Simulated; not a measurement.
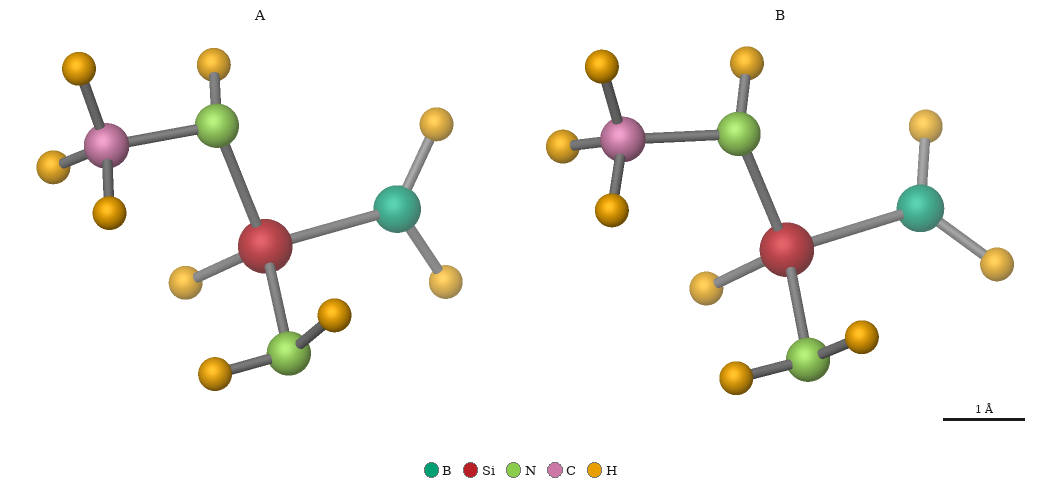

Two geometries of CH9BN2Si, drawn at one scale. One is the start of a relaxation, the other its converged end. The picture is a ball-and-stick view, seen at a tilt.

All numbers below come from UKS B3LYP-D4/STO-3G. (collinear spin; force threshold 0.02 eV/Å; at most 40 steps)

Question: Which one is relaxed?

Answer: Structure B is the relaxed one. The run prepares the start of a later molecular dynamics calculation, from a guessed geometry. The largest move after the best rigid fit is that of an H atom, 0.79 Å. By element the largest moves are H 0.79 Å, N 0.10 Å, C 0.09 Å, B 0.06 Å, Si 0.05 Å. Near-neighbour distances that change, for instance: B–H 1.258 → 1.174 Å, N–Si 1.849 → 1.788 Å, B–Si 1.909 → 1.968 Å, H–N 1.105 → 1.051 Å. Bond angles that change, for instance: Si–N–H 101.4° → 111.2°, Si–N–C 108.3° → 115.4°, Si–N–H 104.8° → 110.2°. Among other motions, groups turn about B–Si by about 45°. The energy falls by 13.0 kcal/mol in 27 accepted moves (33 points after the start). The largest force component goes from 3 to 0.014 eV/Å. The line search rejected the trial steps at points 6, 11, 18, 25, 28, 30 of the run, counted from 0. The forces were under the threshold at step 12 (counted from 0), but the run went on from there.

Limits of the set-up: STO-3G is a minimal basis, so the numbers are rough.

The B3LYP-D4/STO-3G relaxation behind this (14 atoms in its input) took 2.5 min on one thread of Arm Neoverse V1, with a peak memory of 0.18 GiB. Command: `dft run input.yaml --threads 1 --pin off --max-ram 2048MiB --backend cpu --events-out ev --progress --plain --runs-dir out`. The host was shared, and the program was a development build.
